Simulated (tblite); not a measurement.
Geometry relaxation of C₄H₅B (part 1 of 2)

System: C₄H₅B.
Method: GFN2-xTB geometry optimisation, gas phase (tblite 0.8.0).

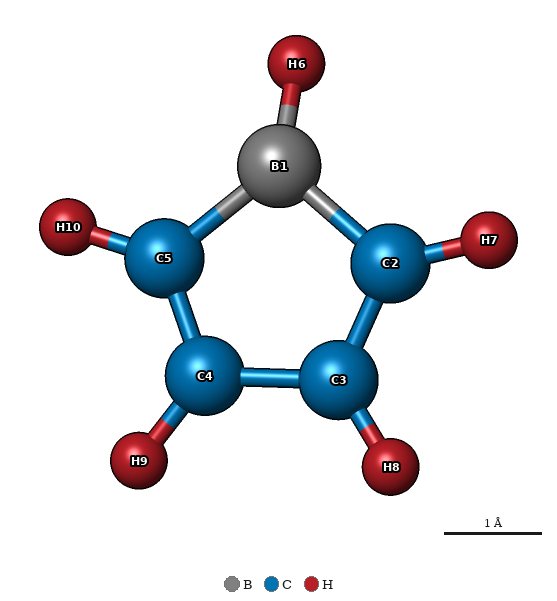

The structure as given in the input (ball-and-stick view, seen at a tilt; atoms are numbered from 1 in the order of the input). Bond lengths as drawn: B–C 1.56 to 1.58 Å, B–H 1.21 Å, C–C 1.31 to 1.43 Å and C–H 1.07 to 1.13 Å.

## Summary

```tsv
quantity	value
outcome	converged
total energy	−333.3896 eV
hardware	1 CPU thread, shared host
peak memory	0.19 GiB
```

## The input
```
{"job": {"kind": "relax", "xc": "GFN2-xTB", "basis": "xTB"}, "charge": 0, "multiplicity": 1}
B     -0.050700     1.290400    -0.032800
C     -1.230200     0.250300    -0.227900
C     -0.661900    -0.950100    -0.160600
C      0.759500    -0.875600     0.005700
C      1.184800     0.357400     0.124700
H     -0.175100     2.370600     0.490100
H     -2.283000     0.470100    -0.349600
H     -1.209500    -1.866100    -0.253000
H      1.473600    -1.742500     0.095900
H      2.210200     0.704800     0.262400
```

The first line tells a small driver script what to run in tblite; the rest is the geometry in Å.

Launch command:
```bash
OMP_NUM_THREADS=1 python <driver script> task.json out
```

## The program's output
```
step      E/eV     max force
  0    -333.09521    3.314
  1    -333.25119    2.105
  2    -333.31370    0.786
  3    -333.34212    0.490
  4    -333.35967    0.328
  5    -333.36848    0.221
  6    -333.37261    0.180
  7    -333.37531    0.154
  8    -333.37775    0.194
  9    -333.37972    0.121
 10    -333.38066    0.080
 11    -333.38102    0.072
 12    -333.38138    0.051
 13    -333.38178    0.057
 14    -333.38209    0.049
 15    -333.38228    0.037
 16    -333.38244    0.037
 17    -333.38268    0.047
 18    -333.38301    0.058
 19    -333.38335    0.047
 20    -333.38364    0.047
 21    -333.38394    0.049
 22    -333.38432    0.056
 23    -333.38480    0.066
 24    -333.38537    0.070
 25    -333.38602    0.079
 26    -333.38682    0.091
 27    -333.38771    0.096
 28    -333.38842    0.082
 29    -333.38878    0.045
 30    -333.38897    0.032
 31    -333.38912    0.034
 32    -333.38926    0.033
 33    -333.38933    0.023
 34    -333.38937    0.020
 35    -333.38940    0.020
 36    -333.38945    0.015
 37    -333.38948    0.016
 38    -333.38950    0.011
 39    -333.38952    0.012
 40    -333.38954    0.016
 41    -333.38957    0.017
 42    -333.38958    0.012
 43    -333.38959    0.004
```

## Trajectory as extended XYZ (Å, eV, eV/Å), 44 frames, from step=0 to step=43
```
10
Properties=species:S:1:pos:R:3:forces:R:3 step=0 energy=-333.09521
B    -0.0507    1.2904   -0.0328   -0.7770   0.8190   1.4530
C    -1.2302    0.2503   -0.2279    0.0320   0.9760  -0.4310
C    -0.6619   -0.9501   -0.1606   -1.6570  -0.4810  -0.3830
C     0.7595   -0.8756    0.0057    2.3750  -2.2610   0.4800
C     1.1848    0.3574    0.1247    1.1750   2.2030  -0.4360
H    -0.1751    2.3706    0.4901    0.1230  -0.5650  -0.6660
H    -2.2830    0.4701   -0.3496    0.1470  -0.3300   0.0110
H    -1.2095   -1.8661   -0.2530   -0.0010  -0.4470   0.1190
H     1.4736   -1.7425    0.0959   -1.1540   0.6060  -0.1270
H     2.2102    0.7048    0.2624   -0.2630  -0.5200  -0.0210
10
Properties=species:S:1:pos:R:3:forces:R:3 step=1 energy=-333.25119
B    -0.0618    1.3021   -0.0121   -0.2620  -0.0100   1.0120
C    -1.2298    0.2642   -0.2340    0.3510   0.1240  -0.2510
C    -0.6856   -0.9569   -0.1661    0.3260   0.4900  -0.1100
C     0.7935   -0.9079    0.0125    0.0880   2.0900   0.2340
C     1.2016    0.3889    0.1185   -0.7770  -1.1130  -0.6430
H    -0.1734    2.3625    0.4806    0.0150  -0.0130  -0.3600
H    -2.2809    0.4654   -0.3495   -0.0440  -0.1820  -0.0360
H    -1.2095   -1.8725   -0.2513   -0.3110  -0.7050   0.0470
H     1.4571   -1.7338    0.0941    0.0040  -0.6270   0.0270
H     2.2065    0.6974    0.2621    0.6110  -0.0530   0.0800
10
Properties=species:S:1:pos:R:3:forces:R:3 step=2 energy=-333.31370
B    -0.0671    1.3044    0.0040   -0.1880  -0.2770   0.7110
C    -1.2256    0.2685   -0.2382    0.0850   0.1440  -0.1810
C    -0.6865   -0.9526   -0.1684    0.3430   0.1030  -0.0960
C     0.8014   -0.8900    0.0167   -0.3490   0.3850   0.0690
C     1.1959    0.3822    0.1097    0.1430   0.2690  -0.3270
H    -0.1728    2.3607    0.4745   -0.0120   0.2380  -0.1980
H    -2.2810    0.4623   -0.3498    0.0220  -0.1550  -0.0470
H    -1.2132   -1.8821   -0.2504   -0.0660  -0.2780   0.0670
H     1.4538   -1.7394    0.0940   -0.1550  -0.2890   0.0060
H     2.2129    0.6953    0.2630    0.1780  -0.1410  -0.0030
10
Properties=species:S:1:pos:R:3:forces:R:3 step=3 energy=-333.34212
B    -0.0734    1.3007    0.0249   -0.0360  -0.1900   0.4500
C    -1.2225    0.2740   -0.2436   -0.0390  -0.1200  -0.0890
C    -0.6823   -0.9498   -0.1716    0.0070  -0.0750  -0.0960
C     0.8001   -0.8796    0.0199   -0.1320  -0.2030   0.0140
C     1.1984    0.3881    0.0999    0.2280   0.3640  -0.1490
H    -0.1727    2.3641    0.4678   -0.0400   0.3200  -0.0860
H    -2.2804    0.4579   -0.3509    0.0320  -0.1200  -0.0670
H    -1.2156   -1.8911   -0.2487    0.1570   0.1090   0.0690
H     1.4482   -1.7461    0.0940   -0.3000   0.0170  -0.0090
H     2.2181    0.6912    0.2632    0.1230  -0.1010  -0.0370
10
Properties=species:S:1:pos:R:3:forces:R:3 step=4 energy=-333.35967
B    -0.0787    1.2957    0.0495    0.0700  -0.0410   0.1930
C    -1.2206    0.2748   -0.2494   -0.1300  -0.1760   0.0230
C    -0.6808   -0.9488   -0.1759   -0.0350  -0.1520  -0.0420
C     0.7995   -0.8734    0.0231   -0.0610  -0.2400  -0.0560
C     1.2024    0.3963    0.0894    0.1880   0.1250   0.0240
H    -0.1734    2.3722    0.4609   -0.0580   0.2770  -0.0150
H    -2.2795    0.4522   -0.3530    0.0130  -0.0870  -0.0870
H    -1.2143   -1.8957   -0.2461    0.2270   0.2340   0.0370
H     1.4379   -1.7504    0.0937   -0.2780   0.1170  -0.0060
H     2.2254    0.6864    0.2627    0.0640  -0.0580  -0.0700
10
Properties=species:S:1:pos:R:3:forces:R:3 step=5 energy=-333.36848
B    -0.0806    1.2925    0.0680    0.0780   0.0680   0.0240
C    -1.2217    0.2725   -0.2523   -0.0330  -0.1520   0.1190
C    -0.6796   -0.9504   -0.1791   -0.0220  -0.0070   0.0050
C     0.7978   -0.8705    0.0239   -0.0060  -0.1400  -0.0850
C     1.2069    0.4006    0.0833    0.0650  -0.0460   0.1230
H    -0.1749    2.3817    0.4563   -0.0560   0.1520   0.0020
H    -2.2789    0.4472   -0.3559   -0.0490  -0.0640  -0.0980
H    -1.2099   -1.8951   -0.2439    0.1770   0.1330  -0.0020
H     1.4272   -1.7517    0.0935   -0.1970   0.0930  -0.0030
H     2.2315    0.6827    0.2612    0.0420  -0.0370  -0.0840
10
Properties=species:S:1:pos:R:3:forces:R:3 step=6 energy=-333.37261
B    -0.0802    1.2920    0.0770    0.0540   0.0990  -0.0430
C    -1.2223    0.2687   -0.2513   -0.0510   0.0520   0.1430
C    -0.6787   -0.9505   -0.1804    0.0310  -0.0290   0.0310
C     0.7962   -0.8704    0.0227    0.0170   0.0150  -0.0710
C     1.2096    0.4011    0.0827   -0.0250  -0.1030   0.1450
H    -0.1767    2.3888    0.4541   -0.0450   0.0520  -0.0070
H    -2.2797    0.4437   -0.3591   -0.0270  -0.0640  -0.0850
H    -1.2049   -1.8930   -0.2431    0.1120   0.0180  -0.0280
H     1.4190   -1.7512    0.0935   -0.1000  -0.0040  -0.0040
H     2.2352    0.6803    0.2589    0.0340  -0.0360  -0.0800
10
Properties=species:S:1:pos:R:3:forces:R:3 step=7 energy=-333.37531
B    -0.0787    1.2934    0.0809   -0.0010   0.0860  -0.0560
C    -1.2239    0.2676   -0.2478    0.0510   0.0430   0.1390
C    -0.6772   -0.9515   -0.1804    0.0050   0.1480   0.0340
C     0.7951   -0.8705    0.0205    0.0170   0.0660  -0.0320
C     1.2109    0.3997    0.0855   -0.0480  -0.0480   0.1250
H    -0.1786    2.3942    0.4529   -0.0280  -0.0080  -0.0220
H    -2.2806    0.4404   -0.3627   -0.0340  -0.0540  -0.0650
H    -1.1996   -1.8912   -0.2432    0.0380  -0.1050  -0.0450
H     1.4124   -1.7510    0.0933   -0.0200  -0.0850  -0.0110
H     2.2380    0.6782    0.2560    0.0210  -0.0430  -0.0670
10
Properties=species:S:1:pos:R:3:forces:R:3 step=8 energy=-333.37775
B    -0.0772    1.2964    0.0828   -0.0300   0.0470  -0.0360
C    -1.2244    0.2669   -0.2418   -0.0090   0.1730   0.0870
C    -0.6763   -0.9493   -0.1798    0.0080   0.0290   0.0360
C     0.7943   -0.8706    0.0177    0.0200   0.1110   0.0230
C     1.2116    0.3983    0.0907   -0.0620   0.0060   0.0750
H    -0.1809    2.3989    0.4516   -0.0110  -0.0340  -0.0360
H    -2.2820    0.4365   -0.3671    0.0190  -0.0440  -0.0290
H    -1.1939   -1.8911   -0.2441    0.0110  -0.1110  -0.0530
H     1.4061   -1.7522    0.0929    0.0370  -0.1360  -0.0230
H     2.2405    0.6756    0.2520    0.0170  -0.0420  -0.0430
10
Properties=species:S:1:pos:R:3:forces:R:3 step=9 energy=-333.37972
B    -0.0764    1.2997    0.0838   -0.0500   0.0050  -0.0080
C    -1.2254    0.2696   -0.2352    0.0280   0.0650   0.0340
C    -0.6757   -0.9478   -0.1786   -0.0270   0.0760   0.0300
C     0.7944   -0.8695    0.0159    0.0040   0.0390   0.0690
C     1.2115    0.3977    0.0966   -0.0270   0.0670   0.0230
H    -0.1831    2.4025    0.4499    0.0030  -0.0220  -0.0420
H    -2.2828    0.4324   -0.3714    0.0220  -0.0140   0.0030
H    -1.1885   -1.8926   -0.2459   -0.0050  -0.0810  -0.0540
H     1.4011   -1.7553    0.0921    0.0490  -0.1040  -0.0380
H     2.2428    0.6725    0.2478    0.0020  -0.0320  -0.0190
10
Properties=species:S:1:pos:R:3:forces:R:3 step=10 energy=-333.38066
B    -0.0770    1.3016    0.0846   -0.0300  -0.0130   0.0070
C    -1.2254    0.2719   -0.2313   -0.0070   0.0240  -0.0020
C    -0.6762   -0.9456   -0.1775   -0.0110  -0.0090   0.0300
C     0.7948   -0.8686    0.0163   -0.0040  -0.0050   0.0800
C     1.2111    0.3987    0.0999   -0.0080   0.0420  -0.0010
H    -0.1841    2.4040    0.4481    0.0050   0.0050  -0.0370
H    -2.2828    0.4300   -0.3735    0.0240   0.0090   0.0190
H    -1.1858   -1.8946   -0.2478    0.0100  -0.0020  -0.0480
H     1.3991   -1.7585    0.0910    0.0270  -0.0370  -0.0430
H     2.2441    0.6703    0.2453   -0.0040  -0.0140  -0.0050
10
Properties=species:S:1:pos:R:3:forces:R:3 step=11 energy=-333.38102
B    -0.0779    1.3020    0.0852   -0.0120  -0.0100   0.0100
C    -1.2254    0.2731   -0.2303   -0.0030  -0.0260  -0.0060
C    -0.6766   -0.9451   -0.1767    0.0000  -0.0130   0.0300
C     0.7950   -0.8681    0.0180   -0.0070  -0.0250   0.0670
C     1.2107    0.3997    0.1007    0.0000   0.0050  -0.0010
H    -0.1844    2.4045    0.4467    0.0030   0.0190  -0.0330
H    -2.2824    0.4294   -0.3738    0.0060   0.0190   0.0180
H    -1.1849   -1.8954   -0.2493    0.0140   0.0250  -0.0430
H     1.3989   -1.7602    0.0898    0.0070   0.0080  -0.0390
H     2.2445    0.6694    0.2445   -0.0080  -0.0030  -0.0020
10
Properties=species:S:1:pos:R:3:forces:R:3 step=12 energy=-333.38138
B    -0.0788    1.3022    0.0859    0.0080  -0.0040   0.0110
C    -1.2254    0.2736   -0.2294   -0.0040  -0.0460  -0.0030
C    -0.6768   -0.9447   -0.1753    0.0120  -0.0230   0.0260
C     0.7950   -0.8680    0.0209   -0.0060  -0.0260   0.0410
C     1.2103    0.4004    0.1014    0.0030  -0.0320   0.0050
H    -0.1845    2.4054    0.4449    0.0000   0.0260  -0.0300
H    -2.2819    0.4293   -0.3737   -0.0090   0.0230   0.0140
H    -1.1838   -1.8957   -0.2514    0.0110   0.0350  -0.0360
H     1.3990   -1.7616    0.0880   -0.0070   0.0390  -0.0290
H     2.2448    0.6685    0.2437   -0.0100   0.0080   0.0000
10
Properties=species:S:1:pos:R:3:forces:R:3 step=13 energy=-333.38178
B    -0.0798    1.3024    0.0870    0.0240   0.0010   0.0140
C    -1.2256    0.2735   -0.2281   -0.0010  -0.0470   0.0060
C    -0.6768   -0.9446   -0.1729    0.0160  -0.0210   0.0170
C     0.7948   -0.8683    0.0251   -0.0030  -0.0170   0.0030
C     1.2098    0.4007    0.1027    0.0040  -0.0550   0.0160
H    -0.1847    2.4070    0.4419    0.0000   0.0240  -0.0290
H    -2.2816    0.4295   -0.3734   -0.0190   0.0210   0.0100
H    -1.1822   -1.8956   -0.2550    0.0000   0.0240  -0.0260
H     1.3989   -1.7627    0.0851   -0.0110   0.0540  -0.0130
H     2.2449    0.6675    0.2426   -0.0100   0.0160   0.0030
10
Properties=species:S:1:pos:R:3:forces:R:3 step=14 energy=-333.38209
B    -0.0802    1.3026    0.0880    0.0260   0.0000   0.0170
C    -1.2258    0.2727   -0.2266    0.0020  -0.0250   0.0140
C    -0.6764   -0.9449   -0.1706    0.0060  -0.0150   0.0030
C     0.7944   -0.8689    0.0288   -0.0010  -0.0050  -0.0260
C     1.2095    0.4001    0.1044    0.0020  -0.0430   0.0230
H    -0.1850    2.4089    0.4387    0.0010   0.0150  -0.0320
H    -2.2815    0.4299   -0.3731   -0.0150   0.0130   0.0080
H    -1.1807   -1.8951   -0.2586   -0.0130   0.0010  -0.0160
H     1.3987   -1.7629    0.0824   -0.0020   0.0420   0.0020
H     2.2448    0.6668    0.2415   -0.0070   0.0190   0.0070
10
Properties=species:S:1:pos:R:3:forces:R:3 step=15 energy=-333.38228
B    -0.0799    1.3027    0.0887    0.0160  -0.0050   0.0190
C    -1.2259    0.2719   -0.2253    0.0020  -0.0010   0.0190
C    -0.6761   -0.9454   -0.1691   -0.0070  -0.0080  -0.0090
C     0.7940   -0.8694    0.0304   -0.0010   0.0040  -0.0370
C     1.2093    0.3992    0.1059    0.0000  -0.0140   0.0230
H    -0.1851    2.4103    0.4363    0.0050   0.0060  -0.0350
H    -2.2817    0.4304   -0.3727   -0.0030   0.0050   0.0100
H    -1.1800   -1.8948   -0.2611   -0.0210  -0.0170  -0.0100
H     1.3986   -1.7624    0.0808    0.0120   0.0150   0.0090
H     2.2446    0.6668    0.2410   -0.0020   0.0150   0.0100
10
Properties=species:S:1:pos:R:3:forces:R:3 step=16 energy=-333.38244
B    -0.0794    1.3026    0.0896    0.0020  -0.0080   0.0170
C    -1.2260    0.2713   -0.2240    0.0010   0.0150   0.0220
C    -0.6761   -0.9459   -0.1682   -0.0170  -0.0020  -0.0190
C     0.7937   -0.8698    0.0309    0.0000   0.0070  -0.0360
C     1.2092    0.3983    0.1075   -0.0030   0.0140   0.0200
H    -0.1851    2.4114    0.4337    0.0080   0.0000  -0.0350
H    -2.2819    0.4309   -0.3722    0.0090  -0.0010   0.0130
H    -1.1799   -1.8948   -0.2632   -0.0230  -0.0250  -0.0060
H     1.3988   -1.7616    0.0798    0.0220  -0.0090   0.0110
H     2.2444    0.6671    0.2409    0.0010   0.0090   0.0140
10
Properties=species:S:1:pos:R:3:forces:R:3 step=17 energy=-333.38268
B    -0.0787    1.3023    0.0914   -0.0180  -0.0090   0.0110
C    -1.2261    0.2705   -0.2217   -0.0020   0.0270   0.0240
C    -0.6765   -0.9469   -0.1673   -0.0230   0.0030  -0.0320
C     0.7933   -0.8704    0.0310    0.0020   0.0060  -0.0270
C     1.2091    0.3972    0.1102   -0.0060   0.0430   0.0120
H    -0.1848    2.4132    0.4291    0.0110  -0.0040  -0.0340
H    -2.2820    0.4317   -0.3710    0.0200  -0.0070   0.0170
H    -1.1804   -1.8954   -0.2664   -0.0190  -0.0240   0.0000
H     1.3997   -1.7606    0.0785    0.0300  -0.0350   0.0090
H     2.2440    0.6677    0.2411    0.0040  -0.0010   0.0190
10
Properties=species:S:1:pos:R:3:forces:R:3 step=18 energy=-333.38301
B    -0.0779    1.3017    0.0945   -0.0370  -0.0050   0.0000
C    -1.2262    0.2697   -0.2180   -0.0050   0.0270   0.0250
C    -0.6774   -0.9482   -0.1666   -0.0160   0.0080  -0.0430
C     0.7930   -0.8710    0.0306    0.0070   0.0020  -0.0130
C     1.2087    0.3962    0.1142   -0.0090   0.0570   0.0010
H    -0.1842    2.4156    0.4217    0.0140  -0.0030  -0.0290
H    -2.2817    0.4328   -0.3690    0.0250  -0.0120   0.0230
H    -1.1814   -1.8966   -0.2711   -0.0080  -0.0100   0.0070
H     1.4014   -1.7595    0.0768    0.0270  -0.0510   0.0030
H     2.2436    0.6686    0.2418    0.0030  -0.0140   0.0270
10
Properties=species:S:1:pos:R:3:forces:R:3 step=19 energy=-333.38335
B    -0.0778    1.3011    0.0980   -0.0440   0.0040  -0.0150
C    -1.2263    0.2691   -0.2135   -0.0070   0.0130   0.0220
C    -0.6786   -0.9495   -0.1667    0.0040   0.0100  -0.0460
C     0.7929   -0.8716    0.0300    0.0120  -0.0030   0.0010
C     1.2081    0.3957    0.1185   -0.0100   0.0420  -0.0100
H    -0.1833    2.4183    0.4128    0.0140   0.0020  -0.0210
H    -2.2812    0.4339   -0.3662    0.0150  -0.0130   0.0270
H    -1.1828   -1.8981   -0.2761    0.0060   0.0120   0.0110
H     1.4036   -1.7591    0.0749    0.0120  -0.0450  -0.0040
H     2.2432    0.6695    0.2432   -0.0030  -0.0220   0.0340
10
Properties=species:S:1:pos:R:3:forces:R:3 step=20 energy=-333.38364
B    -0.0785    1.3007    0.1008   -0.0320   0.0110  -0.0250
C    -1.2265    0.2687   -0.2093   -0.0070  -0.0070   0.0160
C    -0.6794   -0.9504   -0.1677    0.0270   0.0110  -0.0370
C     0.7932   -0.8720    0.0295    0.0150  -0.0060   0.0070
C     1.2073    0.3958    0.1219   -0.0090   0.0100  -0.0160
H    -0.1823    2.4207    0.4048    0.0110   0.0110  -0.0140
H    -2.2805    0.4346   -0.3633   -0.0040  -0.0120   0.0290
H    -1.1839   -1.8991   -0.2801    0.0180   0.0300   0.0110
H     1.4056   -1.7594    0.0733   -0.0080  -0.0220  -0.0100
H     2.2428    0.6698    0.2451   -0.0100  -0.0240   0.0390
10
Properties=species:S:1:pos:R:3:forces:R:3 step=21 energy=-333.38394
B    -0.0797    1.3006    0.1029   -0.0080   0.0160  -0.0310
C    -1.2268    0.2683   -0.2051   -0.0050  -0.0220   0.0060
C    -0.6796   -0.9510   -0.1694    0.0410   0.0100  -0.0190
C     0.7937   -0.8723    0.0290    0.0130  -0.0060   0.0060
C     1.2064    0.3961    0.1247   -0.0050  -0.0250  -0.0180
H    -0.1811    2.4230    0.3972    0.0060   0.0170  -0.0090
H    -2.2800    0.4349   -0.3601   -0.0250  -0.0130   0.0300
H    -1.1846   -1.8995   -0.2835    0.0260   0.0380   0.0080
H     1.4073   -1.7602    0.0716   -0.0260   0.0040  -0.0150
H     2.2422    0.6695    0.2477   -0.0160  -0.0200   0.0420
10
Properties=species:S:1:pos:R:3:forces:R:3 step=22 energy=-333.38432
B    -0.0815    1.3007    0.1047    0.0230   0.0200  -0.0310
C    -1.2274    0.2675   -0.1997   -0.0010  -0.0270  -0.0100
C    -0.6791   -0.9515   -0.1719    0.0410   0.0090   0.0060
C     0.7946   -0.8729    0.0285    0.0060  -0.0020  -0.0020
C     1.2052    0.3961    0.1279    0.0020  -0.0520  -0.0160
H    -0.1795    2.4263    0.3874    0.0000   0.0190  -0.0070
H    -2.2798    0.4349   -0.3553   -0.0430  -0.0170   0.0320
H    -1.1849   -1.8993   -0.2876    0.0310   0.0340   0.0000
H     1.4089   -1.7613    0.0692   -0.0400   0.0290  -0.0170
H     2.2411    0.6688    0.2519   -0.0180  -0.0120   0.0450
```

Run time: the GFN2-xTB geometry optimisation behind this (10 atoms in its input) took 0.22 s on one thread of Arm Neoverse N1. The machine was shared, so the time is rough.
